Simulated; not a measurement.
**GeHF3: molecular dynamics (part 1 of 4)**

The run: molecular dynamics of GeHF3. Method and program: RKS PBE/def2-SVP.

It belongs to a series of runs on one base structure; here: dynamics from the highest image of the converged band. Figures and captions count atoms from 1; the log counts them from 0 in places.

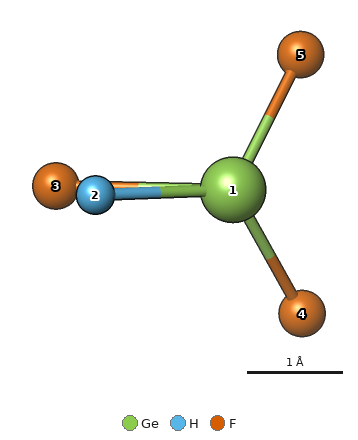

**Figure 1.** The input geometry (ball-and-stick view, seen at a tilt; atoms are numbered from 1 in the order of the input). Sticks mark near contacts. Bond lengths as drawn: F–Ge 1.75 to 1.96 Å and Ge–H 1.62 Å.

### Summary

- outcome: finished
- mean temperature over the second half: 2830 K
- trajectory: 200 steps, 100 fs
- ensemble: nve
- temperature in the input: 300.0 K
- time step: 0.5 fs
- potential energy (last step): −64656.9608 eV
- mean-field energy (last step): −64656.9608 eV
- largest force (length of the vector) (last step): 1.290 eV/Å
- hardware: 1 thread of Arm Neoverse V2, 24 GiB of memory available, shared host
- wall time: 4.9 min
- peak memory: 0.15 GiB

### Notes

So short a trajectory is not equilibrated.

### Input
```yaml
crystal:
  periodic: [false, false, false]
  atoms:
    - { symbol: Ge, position_ang: [-0.206867, 0.013279, 0.346851] }
    - { symbol: H, position_ang: [0.967333, 0.008252, 1.467366] }
    - { symbol: F, position_ang: [1.750374, -0.030272, 0.315712] }
    - { symbol: F, position_ang: [-0.635201, 1.370312, -0.66608] }
    - { symbol: F, position_ang: [-0.682238, -1.361571, -0.61915] }
basis:
  gaussian: { orbitals: def2-SVP }
hamiltonian:
  xc: pbe
md:
  timestep: 0.5
  n_steps: 200
  ensemble: nve
  temperature: 300.0
  initial_velocities: maxwell_boltzmann
  seed: 11422
```

Launch command:
```bash
dft run input.yaml --threads 1 --pin off --max-ram 2048MiB --backend cpu --events-out ev --progress --plain --runs-dir out
```

### What the program printed
```
Engine: dft, aarch64-unknown-linux-gnu
Functional definition: PBE
  parameter kappa = 0.804
  parameter beta = 0.06672455060314922
  exchange = pbe_x(kappa = kappa, mu = beta*pi^2/3)
  correlation = pbe_c(beta = beta)
853 factors; their error is unknown
mean field evaluation 1: about -64650.8450 eV, gradient 5.8e1 eV
mean field evaluation 2: about -64610.4312 eV, gradient 1.6e2 eV
mean field evaluation 4: about -64655.8033 eV, gradient 1.3e1 eV
mean field evaluation 8: about -64656.1104 eV, gradient 2.1e-1 eV
mean field evaluation 16: about -64656.0482 eV, gradient 8.9e-5 eV
mean field -64656.04823214 eV, -2376.0659470875 hartree, gradient 1.2e-5 eV, S^2 0.000000; 0 other end points of the search recorded, 0 dependent functions left out
the calculation of the forces begins
reference -64656.04825887 eV, -2376.0659480700 hartree; 30, 30 occupied and 49, 49 virtual orbitals, 853 factors
md step     0: t =     0.00 fs  T =   300.0 K  F+E_penalty+E_count = -64656.04823214 eV  E_kin = 0.116334 eV  conserved = -64655.93189814 eV  (27 SCF iters)
these checks for a lower state are left out or cut short: starts, cluster_reference, orbital_swaps, neighbouring_geometries, increment
853 factors; their error is unknown
mean field -64656.04804537 eV, -2376.0659402239 hartree, gradient 8.8e-6 eV, S^2 0.000000; 0 other end points of the search recorded, 0 dependent functions left out
the calculation of the forces begins
reference -64656.04807211 eV, -2376.0659412066 hartree; 30, 30 occupied and 49, 49 virtual orbitals, 853 factors
md step     1: t =     0.50 fs  T =   299.5 K  F+E_penalty+E_count = -64656.04804537 eV  E_kin = 0.116147 eV  conserved = -64655.93189805 eV  (31 SCF iters)
[... from here on the SCF iterations and repeated set-up lines of each step are left out, up to the last step ...]
md step     2: t =     1.00 fs  T =   297.7 K  F+E_penalty+E_count = -64656.04733889 eV  E_kin = 0.115441 eV  conserved = -64655.93189747 eV  (31 SCF iters)
md step     3: t =     1.50 fs  T =   294.6 K  F+E_penalty+E_count = -64656.04612232 eV  E_kin = 0.114226 eV  conserved = -64655.93189645 eV  (31 SCF iters)
md step     4: t =     2.00 fs  T =   290.2 K  F+E_penalty+E_count = -64656.04441237 eV  E_kin = 0.112517 eV  conserved = -64655.93189500 eV  (31 SCF iters)
md step     5: t =     2.50 fs  T =   284.5 K  F+E_penalty+E_count = -64656.04223265 eV  E_kin = 0.110340 eV  conserved = -64655.93189314 eV  (31 SCF iters)
md step     6: t =     3.00 fs  T =   277.8 K  F+E_penalty+E_count = -64656.03961307 eV  E_kin = 0.107723 eV  conserved = -64655.93189046 eV  (31 SCF iters)
md step     7: t =     3.50 fs  T =   270.0 K  F+E_penalty+E_count = -64656.03659122 eV  E_kin = 0.104703 eV  conserved = -64655.93188785 eV  (31 SCF iters)
md step     8: t =     4.00 fs  T =   261.3 K  F+E_penalty+E_count = -64656.03320976 eV  E_kin = 0.101325 eV  conserved = -64655.93188516 eV  (31 SCF iters)
md step     9: t =     4.50 fs  T =   251.8 K  F+E_penalty+E_count = -64656.02951670 eV  E_kin = 0.097635 eV  conserved = -64655.93188183 eV  (31 SCF iters)
md step    10: t =     5.00 fs  T =   241.6 K  F+E_penalty+E_count = -64656.02556639 eV  E_kin = 0.093688 eV  conserved = -64655.93187818 eV  (31 SCF iters)
md step    11: t =     5.50 fs  T =   230.9 K  F+E_penalty+E_count = -64656.02141784 eV  E_kin = 0.089544 eV  conserved = -64655.93187425 eV  (31 SCF iters)
md step    12: t =     6.00 fs  T =   219.9 K  F+E_penalty+E_count = -64656.01713464 eV  E_kin = 0.085265 eV  conserved = -64655.93187006 eV  (31 SCF iters)
md step    13: t =     6.50 fs  T =   208.7 K  F+E_penalty+E_count = -64656.01278452 eV  E_kin = 0.080919 eV  conserved = -64655.93186564 eV  (31 SCF iters)
md step    14: t =     7.00 fs  T =   197.5 K  F+E_penalty+E_count = -64656.00843884 eV  E_kin = 0.076578 eV  conserved = -64655.93186100 eV  (31 SCF iters)
md step    15: t =     7.50 fs  T =   186.5 K  F+E_penalty+E_count = -64656.00417227 eV  E_kin = 0.072316 eV  conserved = -64655.93185618 eV  (31 SCF iters)
md step    16: t =     8.00 fs  T =   175.9 K  F+E_penalty+E_count = -64656.00006240 eV  E_kin = 0.068211 eV  conserved = -64655.93185118 eV  (31 SCF iters)
md step    17: t =     8.50 fs  T =   165.9 K  F+E_penalty+E_count = -64655.99618963 eV  E_kin = 0.064344 eV  conserved = -64655.93184600 eV  (27 SCF iters)
md step    18: t =     9.00 fs  T =   156.8 K  F+E_penalty+E_count = -64655.99263723 eV  E_kin = 0.060797 eV  conserved = -64655.93184061 eV  (31 SCF iters)
md step    19: t =     9.50 fs  T =   148.7 K  F+E_penalty+E_count = -64655.98949168 eV  E_kin = 0.057657 eV  conserved = -64655.93183491 eV  (31 SCF iters)
md step    20: t =    10.00 fs  T =   141.9 K  F+E_penalty+E_count = -64655.98684370 eV  E_kin = 0.055015 eV  conserved = -64655.93182891 eV  (30 SCF iters)
md step    21: t =    10.50 fs  T =   136.6 K  F+E_penalty+E_count = -64655.98478949 eV  E_kin = 0.052967 eV  conserved = -64655.93182257 eV  (31 SCF iters)
md step    22: t =    11.00 fs  T =   133.1 K  F+E_penalty+E_count = -64655.98343235 eV  E_kin = 0.051617 eV  conserved = -64655.93181547 eV  (31 SCF iters)
md step    23: t =    11.50 fs  T =   131.7 K  F+E_penalty+E_count = -64655.98288628 eV  E_kin = 0.051079 eV  conserved = -64655.93180750 eV  (31 SCF iters)
md step    24: t =    12.00 fs  T =   132.8 K  F+E_penalty+E_count = -64655.98327908 eV  E_kin = 0.051481 eV  conserved = -64655.93179836 eV  (31 SCF iters)
md step    25: t =    12.50 fs  T =   136.6 K  F+E_penalty+E_count = -64655.98475726 eV  E_kin = 0.052970 eV  conserved = -64655.93178772 eV  (31 SCF iters)
md step    26: t =    13.00 fs  T =   143.7 K  F+E_penalty+E_count = -64655.98749175 eV  E_kin = 0.055717 eV  conserved = -64655.93177515 eV  (31 SCF iters)
md step    27: t =    13.50 fs  T =   154.5 K  F+E_penalty+E_count = -64655.99168475 eV  E_kin = 0.059925 eV  conserved = -64655.93176018 eV  (30 SCF iters)
md step    28: t =    14.00 fs  T =   169.8 K  F+E_penalty+E_count = -64655.99757743 eV  E_kin = 0.065835 eV  conserved = -64655.93174237 eV  (30 SCF iters)
md step    29: t =    14.50 fs  T =   190.2 K  F+E_penalty+E_count = -64656.00545803 eV  E_kin = 0.073737 eV  conserved = -64655.93172129 eV  (30 SCF iters)
md step    30: t =    15.00 fs  T =   216.5 K  F+E_penalty+E_count = -64656.01566933 eV  E_kin = 0.083973 eV  conserved = -64655.93169675 eV  (30 SCF iters)
md step    31: t =    15.50 fs  T =   250.0 K  F+E_penalty+E_count = -64656.02861340 eV  E_kin = 0.096944 eV  conserved = -64655.93166905 eV  (30 SCF iters)
md step    32: t =    16.00 fs  T =   291.7 K  F+E_penalty+E_count = -64656.04475006 eV  E_kin = 0.113111 eV  conserved = -64655.93163943 eV  (30 SCF iters)
md step    33: t =    16.50 fs  T =   342.9 K  F+E_penalty+E_count = -64656.06458240 eV  E_kin = 0.132972 eV  conserved = -64655.93161062 eV  (30 SCF iters)
md step    34: t =    17.00 fs  T =   404.9 K  F+E_penalty+E_count = -64656.08861950 eV  E_kin = 0.157031 eV  conserved = -64655.93158847 eV  (30 SCF iters)
md step    35: t =    17.50 fs  T =   478.9 K  F+E_penalty+E_count = -64656.11729785 eV  E_kin = 0.185715 eV  conserved = -64655.93158242 eV  (27 SCF iters)
md step    36: t =    18.00 fs  T =   565.4 K  F+E_penalty+E_count = -64656.15084601 eV  E_kin = 0.219236 eV  conserved = -64655.93161048 eV  (30 SCF iters)
md step    37: t =    18.50 fs  T =   663.7 K  F+E_penalty+E_count = -64656.18905756 eV  E_kin = 0.257363 eV  conserved = -64655.93169476 eV  (29 SCF iters)
md step    38: t =    19.00 fs  T =   771.4 K  F+E_penalty+E_count = -64656.23098578 eV  E_kin = 0.299124 eV  conserved = -64655.93186216 eV  (29 SCF iters)
md step    39: t =    19.50 fs  T =   883.2 K  F+E_penalty+E_count = -64656.27460687 eV  E_kin = 0.342478 eV  conserved = -64655.93212897 eV  (29 SCF iters)
md step    40: t =    20.00 fs  T =   990.8 K  F+E_penalty+E_count = -64656.31666818 eV  E_kin = 0.384198 eV  conserved = -64655.93247041 eV  (28 SCF iters)
md step    41: t =    20.50 fs  T =  1084.1 K  F+E_penalty+E_count = -64656.35316450 eV  E_kin = 0.420389 eV  conserved = -64655.93277589 eV  (28 SCF iters)
md step    42: t =    21.00 fs  T =  1155.8 K  F+E_penalty+E_count = -64656.38102076 eV  E_kin = 0.448185 eV  conserved = -64655.93283539 eV  (28 SCF iters)
md step    43: t =    21.50 fs  T =  1208.3 K  F+E_penalty+E_count = -64656.40101912 eV  E_kin = 0.468571 eV  conserved = -64655.93244785 eV  (28 SCF iters)
md step    44: t =    22.00 fs  T =  1259.9 K  F+E_penalty+E_count = -64656.42025375 eV  E_kin = 0.488566 eV  conserved = -64655.93168758 eV  (28 SCF iters)
md step    45: t =    22.50 fs  T =  1339.4 K  F+E_penalty+E_count = -64656.45047193 eV  E_kin = 0.519398 eV  conserved = -64655.93107430 eV  (26 SCF iters)
md step    46: t =    23.00 fs  T =  1467.9 K  F+E_penalty+E_count = -64656.50044875 eV  E_kin = 0.569222 eV  conserved = -64655.93122643 eV  (26 SCF iters)
md step    47: t =    23.50 fs  T =  1638.5 K  F+E_penalty+E_count = -64656.56756517 eV  E_kin = 0.635381 eV  conserved = -64655.93218374 eV  (26 SCF iters)
md step    48: t =    24.00 fs  T =  1816.1 K  F+E_penalty+E_count = -64656.63756831 eV  E_kin = 0.704258 eV  conserved = -64655.93331023 eV  (26 SCF iters)
md step    49: t =    24.50 fs  T =  1959.1 K  F+E_penalty+E_count = -64656.69364907 eV  E_kin = 0.759711 eV  conserved = -64655.93393835 eV  (26 SCF iters)
md step    50: t =    25.00 fs  T =  2043.1 K  F+E_penalty+E_count = -64656.72616490 eV  E_kin = 0.792287 eV  conserved = -64655.93387790 eV  (27 SCF iters)
md step    51: t =    25.50 fs  T =  2069.3 K  F+E_penalty+E_count = -64656.73579001 eV  E_kin = 0.802450 eV  conserved = -64655.93333957 eV  (27 SCF iters)
md step    52: t =    26.00 fs  T =  2058.1 K  F+E_penalty+E_count = -64656.73070538 eV  E_kin = 0.798074 eV  conserved = -64655.93263127 eV  (27 SCF iters)
md step    53: t =    26.50 fs  T =  2037.3 K  F+E_penalty+E_count = -64656.72201526 eV  E_kin = 0.790037 eV  conserved = -64655.93197821 eV  (26 SCF iters)
md step    54: t =    27.00 fs  T =  2033.8 K  F+E_penalty+E_count = -64656.72016398 eV  E_kin = 0.788663 eV  conserved = -64655.93150116 eV  (26 SCF iters)
md step    55: t =    27.50 fs  T =  2067.2 K  F+E_penalty+E_count = -64656.73287644 eV  E_kin = 0.801617 eV  conserved = -64655.93125908 eV  (27 SCF iters)
md step    56: t =    28.00 fs  T =  2147.6 K  F+E_penalty+E_count = -64656.76408343 eV  E_kin = 0.832791 eV  conserved = -64655.93129248 eV  (25 SCF iters)
md step    57: t =    28.50 fs  T =  2273.4 K  F+E_penalty+E_count = -64656.81322067 eV  E_kin = 0.881580 eV  conserved = -64655.93164063 eV  (25 SCF iters)
md step    58: t =    29.00 fs  T =  2430.1 K  F+E_penalty+E_count = -64656.87466645 eV  E_kin = 0.942346 eV  conserved = -64655.93232037 eV  (25 SCF iters)
md step    59: t =    29.50 fs  T =  2590.2 K  F+E_penalty+E_count = -64656.93766779 eV  E_kin = 1.004411 eV  conserved = -64655.93325643 eV  (25 SCF iters)
md step    60: t =    30.00 fs  T =  2717.2 K  F+E_penalty+E_count = -64656.98782899 eV  E_kin = 1.053661 eV  conserved = -64655.93416777 eV  (25 SCF iters)
md step    61: t =    30.50 fs  T =  2778.0 K  F+E_penalty+E_count = -64657.01174553 eV  E_kin = 1.077239 eV  conserved = -64655.93450625 eV  (25 SCF iters)
md step    62: t =    31.00 fs  T =  2763.4 K  F+E_penalty+E_count = -64657.00528970 eV  E_kin = 1.071590 eV  conserved = -64655.93369972 eV  (26 SCF iters)
md step    63: t =    31.50 fs  T =  2706.5 K  F+E_penalty+E_count = -64656.98138568 eV  E_kin = 1.049509 eV  conserved = -64655.93187635 eV  (26 SCF iters)
md step    64: t =    32.00 fs  T =  2673.3 K  F+E_penalty+E_count = -64656.96699854 eV  E_kin = 1.036635 eV  conserved = -64655.93036353 eV  (26 SCF iters)
md step    65: t =    32.50 fs  T =  2716.0 K  F+E_penalty+E_count = -64656.98380036 eV  E_kin = 1.053198 eV  conserved = -64655.93060274 eV  (26 SCF iters)
md step    66: t =    33.00 fs  T =  2826.3 K  F+E_penalty+E_count = -64657.02833179 eV  E_kin = 1.095983 eV  conserved = -64655.93234834 eV  (26 SCF iters)
md step    67: t =    33.50 fs  T =  2943.3 K  F+E_penalty+E_count = -64657.07534482 eV  E_kin = 1.141348 eV  conserved = -64655.93399661 eV  (25 SCF iters)
md step    68: t =    34.00 fs  T =  3005.9 K  F+E_penalty+E_count = -64657.10011903 eV  E_kin = 1.165640 eV  conserved = -64655.93447915 eV  (26 SCF iters)
md step    69: t =    34.50 fs  T =  2992.9 K  F+E_penalty+E_count = -64657.09449138 eV  E_kin = 1.160581 eV  conserved = -64655.93391079 eV  (26 SCF iters)
md step    70: t =    35.00 fs  T =  2922.8 K  F+E_penalty+E_count = -64657.06632813 eV  E_kin = 1.133421 eV  conserved = -64655.93290708 eV  (24 SCF iters)
md step    71: t =    35.50 fs  T =  2833.8 K  F+E_penalty+E_count = -64657.03084267 eV  E_kin = 1.098882 eV  conserved = -64655.93196105 eV  (25 SCF iters)
md step    72: t =    36.00 fs  T =  2763.5 K  F+E_penalty+E_count = -64657.00292037 eV  E_kin = 1.071613 eV  conserved = -64655.93130763 eV  (27 SCF iters)
md step    73: t =    36.50 fs  T =  2738.8 K  F+E_penalty+E_count = -64656.99307891 eV  E_kin = 1.062059 eV  conserved = -64655.93101995 eV  (26 SCF iters)
md step    74: t =    37.00 fs  T =  2771.9 K  F+E_penalty+E_count = -64657.00598982 eV  E_kin = 1.074874 eV  conserved = -64655.93111556 eV  (27 SCF iters)
md step    75: t =    37.50 fs  T =  2858.5 K  F+E_penalty+E_count = -64657.04005582 eV  E_kin = 1.108451 eV  conserved = -64655.93160435 eV  (27 SCF iters)
md step    76: t =    38.00 fs  T =  2978.1 K  F+E_penalty+E_count = -64657.08732927 eV  E_kin = 1.154861 eV  conserved = -64655.93246853 eV  (27 SCF iters)
md step    77: t =    38.50 fs  T =  3095.9 K  F+E_penalty+E_count = -64657.13409327 eV  E_kin = 1.200523 eV  conserved = -64655.93357062 eV  (27 SCF iters)
md step    78: t =    39.00 fs  T =  3169.3 K  F+E_penalty+E_count = -64657.16348434 eV  E_kin = 1.228972 eV  conserved = -64655.93451215 eV  (27 SCF iters)
md step    79: t =    39.50 fs  T =  3165.3 K  F+E_penalty+E_count = -64657.16204158 eV  E_kin = 1.227439 eV  conserved = -64655.93460288 eV  (27 SCF iters)
md step    80: t =    40.00 fs  T =  3086.0 K  F+E_penalty+E_count = -64657.12998563 eV  E_kin = 1.196691 eV  conserved = -64655.93329444 eV  (26 SCF iters)
md step    81: t =    40.50 fs  T =  2983.7 K  F+E_penalty+E_count = -64657.08816866 eV  E_kin = 1.157035 eV  conserved = -64655.93113351 eV  (26 SCF iters)
md step    82: t =    41.00 fs  T =  2936.6 K  F+E_penalty+E_count = -64657.06869981 eV  E_kin = 1.138751 eV  conserved = -64655.92994879 eV  (26 SCF iters)
md step    83: t =    41.50 fs  T =  2985.6 K  F+E_penalty+E_count = -64657.08869919 eV  E_kin = 1.157744 eV  conserved = -64655.93095483 eV  (27 SCF iters)
md step    84: t =    42.00 fs  T =  3095.9 K  F+E_penalty+E_count = -64657.13362647 eV  E_kin = 1.200520 eV  conserved = -64655.93310630 eV  (26 SCF iters)
md step    85: t =    42.50 fs  T =  3190.1 K  F+E_penalty+E_count = -64657.17159684 eV  E_kin = 1.237075 eV  conserved = -64655.93452228 eV  (26 SCF iters)
md step    86: t =    43.00 fs  T =  3212.4 K  F+E_penalty+E_count = -64657.18021839 eV  E_kin = 1.245698 eV  conserved = -64655.93452014 eV  (26 SCF iters)
md step    87: t =    43.50 fs  T =  3157.2 K  F+E_penalty+E_count = -64657.15787652 eV  E_kin = 1.224281 eV  conserved = -64655.93359524 eV  (26 SCF iters)
md step    88: t =    44.00 fs  T =  3056.4 K  F+E_penalty+E_count = -64657.11767186 eV  E_kin = 1.185214 eV  conserved = -64655.93245817 eV  (26 SCF iters)
md step    89: t =    44.50 fs  T =  2953.7 K  F+E_penalty+E_count = -64657.07692277 eV  E_kin = 1.145380 eV  conserved = -64655.93154283 eV  (27 SCF iters)
md step    90: t =    45.00 fs  T =  2885.8 K  F+E_penalty+E_count = -64657.05008132 eV  E_kin = 1.119067 eV  conserved = -64655.93101473 eV  (26 SCF iters)
md step    91: t =    45.50 fs  T =  2874.7 K  F+E_penalty+E_count = -64657.04565810 eV  E_kin = 1.114746 eV  conserved = -64655.93091230 eV  (27 SCF iters)
md step    92: t =    46.00 fs  T =  2924.5 K  F+E_penalty+E_count = -64657.06530500 eV  E_kin = 1.134061 eV  conserved = -64655.93124365 eV  (26 SCF iters)
md step    93: t =    46.50 fs  T =  3021.4 K  F+E_penalty+E_count = -64657.10363536 eV  E_kin = 1.171632 eV  conserved = -64655.93200337 eV  (26 SCF iters)
md step    94: t =    47.00 fs  T =  3134.3 K  F+E_penalty+E_count = -64657.14853128 eV  E_kin = 1.215426 eV  conserved = -64655.93310578 eV  (26 SCF iters)
md step    95: t =    47.50 fs  T =  3220.1 K  F+E_penalty+E_count = -64657.18294414 eV  E_kin = 1.248700 eV  conserved = -64655.93424460 eV  (26 SCF iters)
md step    96: t =    48.00 fs  T =  3237.4 K  F+E_penalty+E_count = -64657.19017921 eV  E_kin = 1.255403 eV  conserved = -64655.93477616 eV  (26 SCF iters)
md step    97: t =    48.50 fs  T =  3171.6 K  F+E_penalty+E_count = -64657.16385394 eV  E_kin = 1.229899 eV  conserved = -64655.93395455 eV  (27 SCF iters)
md step    98: t =    49.00 fs  T =  3059.2 K  F+E_penalty+E_count = -64657.11814384 eV  E_kin = 1.186309 eV  conserved = -64655.93183501 eV  (27 SCF iters)
md step    99: t =    49.50 fs  T =  2979.1 K  F+E_penalty+E_count = -64657.08526099 eV  E_kin = 1.155238 eV  conserved = -64655.93002255 eV  (26 SCF iters)
md step   100: t =    50.00 fs  T =  2994.7 K  F+E_penalty+E_count = -64657.09163853 eV  E_kin = 1.161292 eV  conserved = -64655.93034681 eV  (27 SCF iters)
md step   101: t =    50.50 fs  T =  3094.8 K  F+E_penalty+E_count = -64657.13258170 eV  E_kin = 1.200115 eV  conserved = -64655.93246710 eV  (26 SCF iters)
md step   102: t =    51.00 fs  T =  3204.3 K  F+E_penalty+E_count = -64657.17693080 eV  E_kin = 1.242580 eV  conserved = -64655.93435065 eV  (26 SCF iters)
md step   103: t =    51.50 fs  T =  3251.3 K  F+E_penalty+E_count = -64657.19556171 eV  E_kin = 1.260790 eV  conserved = -64655.93477178 eV  (26 SCF iters)
md step   104: t =    52.00 fs  T =  3213.8 K  F+E_penalty+E_count = -64657.18024615 eV  E_kin = 1.246251 eV  conserved = -64655.93399501 eV  (26 SCF iters)
md step   105: t =    52.50 fs  T =  3116.7 K  F+E_penalty+E_count = -64657.14138462 eV  E_kin = 1.208582 eV  conserved = -64655.93280232 eV  (26 SCF iters)
```
